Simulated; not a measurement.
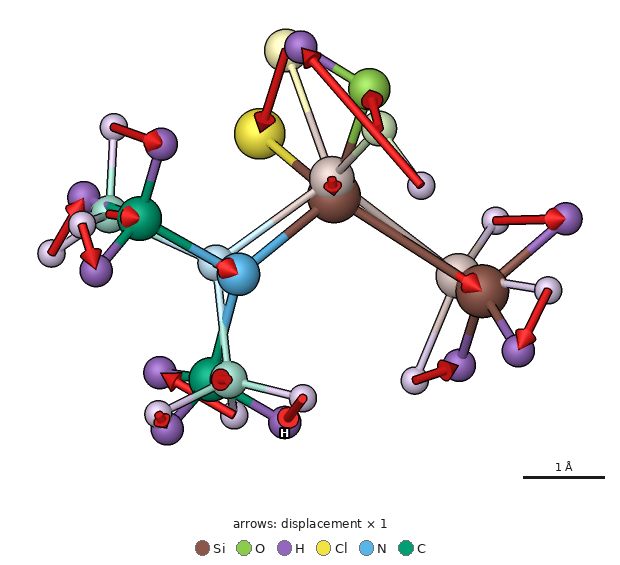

A relaxation of C₂H₁₀ClNOSi₂. The starting structure is drawn faded, the final one solid; red arrows show the displacements, at their true length. The two geometries are superimposed by the best rigid fit.

A ball-and-stick model, seen at a tilt.

The run prepares the start of a later molecular dynamics calculation, from a guessed geometry.

Method: RKS PBE0/STO-3G. Settings: no spin polarisation; force threshold 0.02 eV/Å; at most 40 steps.

Which element moves most?

Hydrogen: up to 2.50 Å, against 1.27 Å for chlorine.

What happened in the run?

The largest move after the best rigid fit is that of an H atom, 2.50 Å. By element the largest moves are H 2.50 Å, Cl 1.27 Å, O 0.84 Å, C 0.74 Å, N 0.46 Å, Si 0.45 Å. Near-neighbour distances that change, for instance: N–Si 1.819 → 1.758 Å, Si–Si 2.218 → 2.258 Å, C–N 1.470 → 1.488 Å, Cl–Si 2.130 → 2.147 Å. Bond angles that change, for instance: C–N–C 120.0° → 110.4°, N–C–H 109.5° → 113.5°, Si–O–H 109.5° → 105.9°. Among other motions, groups turn about O–Si by about 140°, Si–Si by about 65°. The energy falls by 17.9 kcal/mol in 29 accepted moves (32 points after the start). The largest force component goes from 2.1 to 0.019 eV/Å. The line search rejected the trial steps at points 15, 20, 28 of the run, counted from 0.

Limits of the set-up: STO-3G is a minimal basis, so the numbers are rough.

Time and hardware: the PBE0/STO-3G relaxation behind this (17 atoms in its input) took 3.3 min of wall time on one thread of Arm Neoverse V2, with a peak memory of 0.19 GiB. Command: `dft run input.yaml --threads 1 --pin off --max-ram 2048MiB --backend cpu --events-out ev --progress --plain --runs-dir out`. The host was shared with other jobs. The program was a development build.
